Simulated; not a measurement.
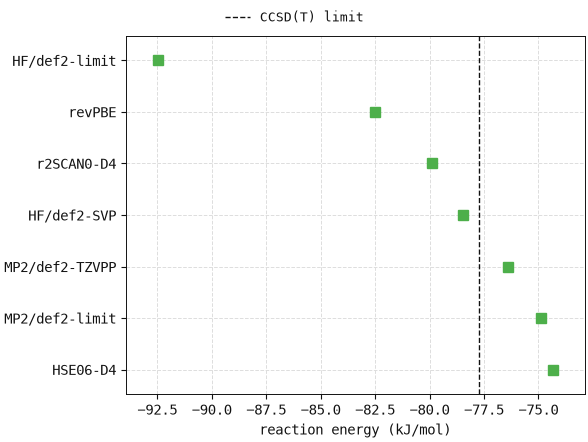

Electronic reaction energy of SiNH₄SeF (N[SiH](F)[SeH]) + HF (F) → SiH₂SeF₂ (F[SiH](F)[SeH]) + NH₃ (N) (SMILES in brackets) at several levels (functionals in def2-TZVPP unless a basis is named), isolated molecules at PBE0-D4 triple-zeta geometries, minima by their frequencies, no zero-point or thermal terms. The line is frozen-core CCSD(T) at the basis limit (MP2 extrapolated from triple and quadruple zeta, plus CCSD(T) less MP2 in a smaller set). No dispersion term is added to revPBE. The distance of HF/def2-SVP and MP2/def2-TZVPP to the limit includes basis error.

Which level comes closest to the line (CCSD(T) limit), and which misses most?

Answer. Closest HF/def2-SVP (−78.5 kJ/mol), against −77.7 kJ/mol; farthest HF/def2-limit (−92.5 kJ/mol).

Give the values.

Answer.
```
         level  kJ/mol  less CCSD(T) limit
 HF/def2-limit   −92.5               −14.8
        revPBE   −82.5                −4.8
    r2SCAN0-D4   −79.9                −2.2
   HF/def2-SVP   −78.5                −0.8
MP2/def2-TZVPP   −76.4                 1.3
MP2/def2-limit   −74.9                 2.8
      HSE06-D4   −74.3                 3.4
 CCSD(T) limit   −77.7                 0.0
```

Known limits of this run: no scalar relativity up to krypton; outer-core shells are correlated without core-valence functions, which makes the correlated values less sure.
